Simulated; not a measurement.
Input file:

```
crystal:
  lattice:
    - [3.9648137375, -0.0274819064, 0.0180149897]
    - [-0.0274819064, 4.0274597218, -0.031901501]
    - [0.0272599529, -0.0482727676, 6.0535925811]
  atoms:
    - { symbol: Sr, position: [0.4974274535, 0.5299901389, -0.0179119812] }
    - { symbol: La, position: [-0.0345479112, 0.0099685735, 0.4990570154] }
    - { symbol: F, position: [0.0464302667, 0.4726374523, 0.2934104817] }
    - { symbol: F, position: [-0.0272653468, 0.5047286708, 0.7188556894] }
    - { symbol: F, position: [0.520455801, -0.0080350554, 0.2857656387] }
    - { symbol: F, position: [0.5048479104, -0.0109003734, 0.7100790051] }
    - { symbol: F, position: [0.0100313288, 0.0501194289, -0.0148435578] }
kpoints:
  mp_grid: { grid: [4, 4, 4] }
hamiltonian:
  xc: pbesol
scf:
  occupations: { method: fermi_dirac, width: 0.05 }
relax:
  f_tol: 0.01
  cell: {}
  max_steps: 120
output:
  write_density: true
  write_potential: true
  elf: true
  volumetric_format: npy
```

Command:

```sh
dft run input.yaml --threads 4 --pin off --max-ram 4608MiB --backend cpu --events-out ev --progress --plain --runs-dir out
```

Below, planes, directions and counts refer to the conventional cell (a = 4.02 Å, b = 6.13 Å, c = 4.06 Å, α = 90.01°, β = 89.96°, γ = 90.01°).

The fields are those of the run's last geometry, not of the input's.

Space group Pmm2 (the run itself found P1); a cell that goes back to a database of computed crystals (as listed there, or changed since), not necessarily the ambient phase; started from the MgPPd5-123 prototype, which need not be the ambient phase; changed on purpose from its base cell (shaken).

Theory: DFT, PBEsol, plane waves, PAW.

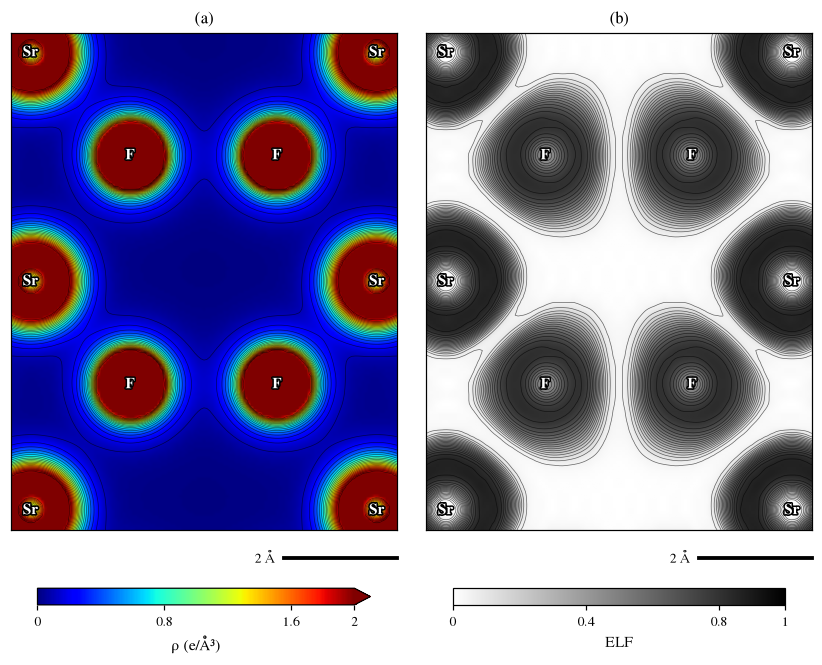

SrLaF5. (a) valence charge density (pseudo); (b) ELF on the (100) plane of the conventional cell.

The density is the valence pseudo-density of a PAW calculation; it isn't the true density close to the nuclei.

> What do the fields say about this system?

- The plane passes through Sr and F nuclei.
- Sr–F (2.54 Å): ρ is about 0.2 e/Å³ halfway; the ELF is about 0.05 at the midpoint: an ionic contact with no shared pair.
- Sr–F (2.84 Å): ρ at the midpoint is about 0.1 e/Å³; the ELF is about 0.05 at the midpoint (a largely ionic contact).
- Between the atoms the lowest density in this plane is 0.006 e/Å³.
- The features right at Sr lie inside the PAW spheres, where the map follows smoothed inner orbitals and isn't to be read closely.

Timing: the PBEsol relaxation behind this (7 atoms in its input) took 50 s of wall time on 4 threads of Arm Neoverse V1, with a peak memory of 0.46 GiB. The host was shared, and the program was a development build.
